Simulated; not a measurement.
# What a change does: band-structure calculation on RbCdCO3F

System: RbCdCO3F (P-6m2, 7 atoms in the cell).
Method of run A: DFT, PBE, plane waves, PAW, no spin polarisation.

The structure was built on a prototype by a generator; it need not be a known phase. The geometry comes from this level: r2SCAN. Text and figures count atoms from 1; the logs count them from 0 in places.

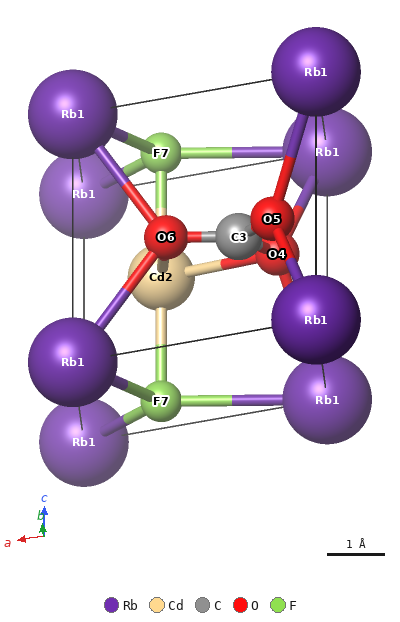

Fig. 1: The structure as given in the input (ball-and-stick view of the cell of the calculation, seen at an oblique angle; atoms are numbered from 1 in the order of the input).

## Input file, run A
```yaml
crystal:
  lattice:
    - [5.084228342, 0.0, 0.0]
    - [-2.542114171, 4.4030709028, 0.0]
    - [0.0, 0.0, 4.5629367448]
  atoms:
    - { symbol: Rb, position: [0.0, 0.0, 0.0] }
    - { symbol: Cd, position: [0.6666666667, 0.3333333333, 0.5] }
    - { symbol: C, position: [0.3333333333, 0.6666666667, 0.5] }
    - { symbol: O, position: [0.1877270722, 0.3754541444, 0.5] }
    - { symbol: O, position: [0.1877270722, 0.8122729278, 0.5] }
    - { symbol: O, position: [0.6245458556, 0.8122729278, 0.5] }
    - { symbol: F, position: [0.6666666667, 0.3333333333, 0.0] }
kpoints:
  mp_grid: { grid: [6, 6, 6] }
  band_path:
    path:
      - [0.0, 0.0, 0.0]
      - [0.5, 0.0, 0.0]
      - [0.3333333333, 0.3333333333, 0.0]
      - [0.0, 0.0, 0.5]
      - [0.5, 0.0, 0.5]
      - [0.3333333333, 0.3333333333, 0.5]
      - [0.0, 0.0, 0.479167]
    npoints: 1
hamiltonian:
  xc: pbe
scf:
  occupations: { method: fixed }
  n_extra_bands: 5
output:
  forces: true
  stress: true
  eigenvalues: true
```

Launched with:
```bash
dft run input.yaml --threads 2 --pin off --max-ram 3686MiB --backend cpu --events-out ev --progress --plain --runs-dir out
```

Hardware: 2 threads of Intel Xeon (Granite Rapids), 32 GiB of memory available, shared host.

## Output, shortened to warnings, some set-up lines, iterations and results (run A)
```
Basis set: ecut = 420 eV, 2025 PW (Γ), exchange–correlation on 72×72×64 points (8 copies of the dense FFT grid, shifted against one another)
Symmetry: 12 space group operations
k-points: 28 of 216 (time reversal used)
Initial density: superposition of atomic densities (neutral atoms: chi_scale 0, normalization atom), corrected by the library's trained network
[...]
SCF iter   1: F=—  HF=-14285.169743 eV  |F-HF|=—  |Δ(HF+E_count)|=         —  Δρ=3.45e-3  dr2=9.30e-3  ethr=1.77e-3  ⟨swp⟩=4.9  Hψ=3305  notcnv=0  defer=83
SCF iter   2: F=—  HF=-14285.169927 eV  |F-HF|=—  |Δ(HF+E_count)|=   1.85e-4  Δρ=1.49e-3  dr2=1.48e-3  ethr=1.60e-5  ⟨swp⟩=2.1  Hψ=1908  notcnv=0  defer=84
SCF iter   3: F=—  HF=-14285.170138 eV  |F-HF|=—  |Δ(HF+E_count)|=   2.11e-4  Δρ=5.67e-4  dr2=4.99e-4  ethr=2.55e-6  ⟨swp⟩=2.0  Hψ=1624  notcnv=0  defer=84
SCF iter   4: F=—  HF=-14285.170148 eV  |F-HF|=—  |Δ(HF+E_count)|=   1.07e-5  Δρ=2.26e-4  dr2=6.45e-5  ethr=8.61e-7  ⟨swp⟩=2.0  Hψ=1219  notcnv=0  defer=84
SCF iter   5: F=—  HF=-14285.170243 eV  |F-HF|=—  |Δ(HF+E_count)|=   9.44e-5  Δρ=8.12e-5  dr2=4.70e-6  ethr=1.11e-7  ⟨swp⟩=2.0  Hψ=1552  notcnv=0  defer=84
SCF iter   6: F=—  HF=-14285.170245 eV  |F-HF|=—  |Δ(HF+E_count)|=   2.30e-6  Δρ=3.42e-5  dr2=1.01e-6  ethr=8.10e-9  ⟨swp⟩=2.0  Hψ=1596  notcnv=0  defer=84
SCF iter   7: F=—  HF=-14285.170245 eV  |F-HF|=—  |Δ(HF+E_count)|=   3.05e-8  Δρ=1.06e-5  dr2=1.10e-7  ethr=1.74e-9  ⟨swp⟩=2.0  Hψ=1596  notcnv=0  defer=84
SCF iter   8: F=-14285.170245 eV  HF=-14285.170245 eV  |F-HF|=4.92e-9  |Δ(HF+E_count)|=   4.23e-8  Δρ=4.29e-6  dr2=1.88e-8  ethr=1.72e-10  ⟨swp⟩=11.6  Hψ=4912  notcnv=0
SCF 1 converged in 8 iterations: F = -14285.170245 eV  dr2 = 1.88e-8
NSCF: frozen V_eff on 7 k-points
SCF converged after 8 iterations
Free energy (F): -14285.170245 eV
Harris-Foulkes:  -14285.170245 eV  (|F-HF|=4.92e-9)
Internal energy: -14285.170245 eV  (E = F + TS)
E sigma→0 (E₀):  -14285.170245 eV
Fermi energy:    5.501090 eV
--- Per-component energies (eV) ---
  E_band       = -659.227974
  E_kinetic    = 1524.971525
  E_local      = -6557.261084  (includes V_loc(G=0)·N_el)
  E_nonlocal   = 455.360235
  E_hartree    = 2741.230921
  E_xc         = -655.940470
  E_vxc        = -801.862391  (∫ρ·V_xc dr)
  E_paw        = -7479.105282  (= ΣΔE_a)
  E_vpaw       = -762.897313  (= ΣTr[D̂ρ^β])
  E_aug_tail   = 0.009407  (compensation charges beyond the density's cutoff)
  E_ewald      = -4314.435497
  E_smearing   = -0.000000  (= −TS)
  E_closure    = -0.000000  (closes the sum)
  Σ components = -14285.170245   (vs F -14285.170245, Δ=0.00e0)
--- Forces (eV/Å), atoms counted from 1 ---
  atom   1  Rb     0.00000000     0.00000000     0.00000000
  atom   2  Cd     0.00000000    -0.00000000     0.00000000
  atom   3  C      0.00000000    -0.00000000     0.00000000
  atom   4  O     -0.00000000    -0.46779144     0.00000000
  atom   5  O     -0.40511927     0.23389572     0.00000000
  atom   6  O      0.40511927     0.23389572     0.00000000
  atom   7  F     -0.00000000     0.00000000     0.00000000
  max |Σ_I F_I| component: 5.09e-17 eV/Å
--- Stress (GPa, compression-positive) ---
        4.369396       0.000000       0.000000
        0.000000       4.369396       0.000000
        0.000000       0.000000       2.743860
  P = ⅓ Tr σ = 3.8276 GPa (38.276 kbar)
```

Run B used a changed input.

## The two runs side by side

```csv
quantity,run A,run B
outcome,converged,converged
free energy per atom (eV),−2040.7386,−2045.1219
gap on the mesh (eV),1.79,2.43
pressure (GPa),3.83,0.01
largest force (eV/Å),0.468,0.000
SCF iterations,8,8
irreducible k-points,28,28
plane waves at Γ,2025,2585
wall time (shared host),4.2 s,9.7 s
```

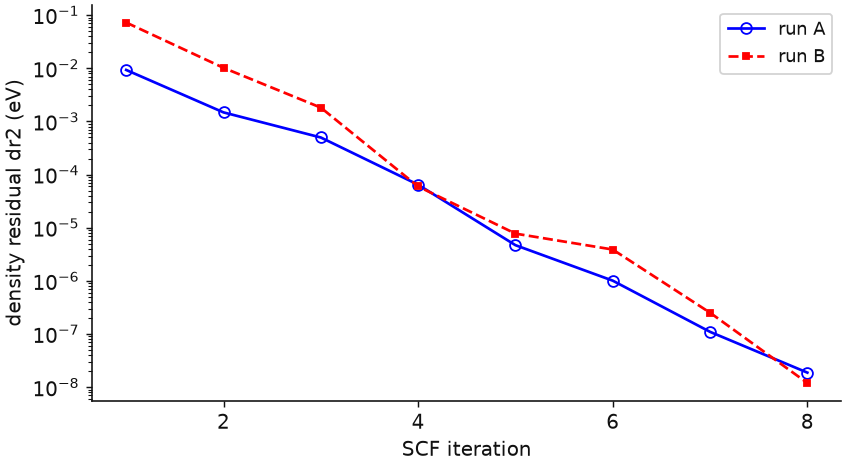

Fig. 2: Convergence of the two runs: density residual dr2 against the SCF iteration. Run A takes 8 iterations in all, and run B takes 8.

Which change of the input explains these differences?

The change (lines with − go, lines with + come):
```diff
-  xc: pbe
+  xc: r2scan
```

The total energies belong to different methods, so their difference says nothing on which is more stable or more accurate. The gap on the mesh goes from 1.79 to 2.43 eV. The pressure goes from 3.83 to 0.01 GPa. The largest force goes from 0.468 to 0.000 eV/Å. The functional changes from PBE to r2SCAN. The number of SCF iterations is the same. The default cutoff goes from 420 to 500 eV with the change. The plane waves at Γ go from 2025 to 2585. On the same kind of shared host run B took about 2.3 times as long.

## Output, shortened to warnings, some set-up lines, iterations and results (run B)
```
Basis set: ecut = 500 eV, 2585 PW (Γ), exchange–correlation on 160×160×144 points (64 copies of the dense FFT grid, shifted against one another)
Symmetry: 12 space group operations
k-points: 28 of 216 (time reversal used)
Initial density: superposition of atomic densities (neutral atoms: chi_scale 0, normalization atom), corrected by the library's trained network
[...]
SCF iter   1: F=—  HF=-14315.756190 eV  |F-HF|=—  |Δ(HF+E_count)|=         —  Δρ=9.73e-3  dr2=7.26e-2  dr2_τ=5.70e-1  ethr=1.77e-3  ⟨swp⟩=5.0  Hψ=3336  notcnv=0  defer=82
SCF iter   2: F=—  HF=-14315.854306 eV  |F-HF|=—  |Δ(HF+E_count)|=   9.81e-2  Δρ=4.95e-3  dr2=1.02e-2  dr2_τ=2.78e-3  ethr=1.25e-4  ⟨swp⟩=2.0  Hψ=1917  notcnv=0  defer=77
SCF iter   3: F=—  HF=-14315.853546 eV  |F-HF|=—  |Δ(HF+E_count)|=   7.59e-4  Δρ=1.71e-3  dr2=1.82e-3  dr2_τ=2.33e-4  ethr=1.75e-5  ⟨swp⟩=2.0  Hψ=980  notcnv=0  defer=84
SCF iter   4: F=—  HF=-14315.853439 eV  |F-HF|=—  |Δ(HF+E_count)|=   1.07e-4  Δρ=2.63e-4  dr2=5.97e-5  dr2_τ=1.04e-5  ethr=3.13e-6  ⟨swp⟩=2.4  Hψ=1502  notcnv=0  defer=84
SCF iter   5: F=—  HF=-14315.853453 eV  |F-HF|=—  |Δ(HF+E_count)|=   1.42e-5  Δρ=8.79e-5  dr2=7.75e-6  dr2_τ=1.03e-6  ethr=1.03e-7  ⟨swp⟩=2.0  Hψ=1609  notcnv=0  defer=78
SCF iter   6: F=—  HF=-14315.853458 eV  |F-HF|=—  |Δ(HF+E_count)|=   4.93e-6  Δρ=7.67e-5  dr2=3.89e-6  dr2_τ=3.47e-7  ethr=1.34e-8  ⟨swp⟩=2.0  Hψ=1576  notcnv=0  defer=80
SCF iter   7: F=—  HF=-14315.853457 eV  |F-HF|=—  |Δ(HF+E_count)|=   6.89e-7  Δρ=1.61e-5  dr2=2.52e-7  dr2_τ=1.80e-8  ethr=6.71e-9  ⟨swp⟩=2.0  Hψ=1488  notcnv=0  defer=80
SCF iter   8: F=-14315.853458 eV  HF=-14315.853458 eV  |F-HF|=1.09e-8  |Δ(HF+E_count)|=   1.70e-7  Δρ=2.66e-6  dr2=1.20e-8  dr2_τ=6.28e-10  ethr=1.72e-10  ⟨swp⟩=11.9  Hψ=5401 …
SCF 1 converged in 8 iterations: F = -14315.853458 eV  dr2 = 1.20e-8
NSCF: frozen V_eff on 7 k-points
SCF converged after 8 iterations
Free energy (F): -14315.853458 eV
Harris-Foulkes:  -14315.853458 eV  (|F-HF|=1.09e-8)
Internal energy: -14315.853458 eV  (E = F + TS)
E sigma→0 (E₀):  -14315.853458 eV
Fermi energy:    5.068876 eV
--- Per-component energies (eV) ---
  E_band       = -715.240893
  E_kinetic    = 1529.253450
  E_local      = -6561.317235  (includes V_loc(G=0)·N_el)
  E_nonlocal   = 452.665936
  E_hartree    = 2745.888852
  E_xc         = -638.537411
  E_vxc        = -894.661409  (∫ρ·V_xc dr)
  E_paw        = -7528.511959  (= ΣΔE_a)
  E_vpaw       = -791.630717  (= ΣTr[D̂ρ^β])
  E_aug_tail   = 0.004092  (compensation charges beyond the density's cutoff)
  E_vtau       = 58.669868  (kinetic-family band-sum trace: ∫τ·v_τ [+ j·A + Jᵃ·Aᵃ] dr)
  E_ewald      = -4314.435497
  E_core_change = -0.863686  (= ΣΔE_core)
  E_smearing   = -0.000000  (= −TS)
  E_closure    = -0.000000  (closes the sum)
  Σ components = -14315.853458   (vs F -14315.853458, Δ=0.00e0)
--- Forces (eV/Å), atoms counted from 1 ---
  atom   1  Rb     0.00000000     0.00000000     0.00000000
  atom   2  Cd     0.00000000    -0.00000000     0.00000000
  atom   3  C      0.00000000    -0.00000000     0.00000000
  atom   4  O     -0.00000000    -0.00006491     0.00000000
  atom   5  O     -0.00005621     0.00003245     0.00000000
  atom   6  O      0.00005621     0.00003245     0.00000000
  atom   7  F     -0.00000000     0.00000000     0.00000000
  max |Σ_I F_I| component: 5.32e-17 eV/Å
--- Stress (GPa, compression-positive) ---
        0.024091      -0.000000       0.000000
       -0.000000       0.024091       0.000000
        0.000000       0.000000      -0.024853
  P = ⅓ Tr σ = 0.0078 GPa (0.078 kbar)
```
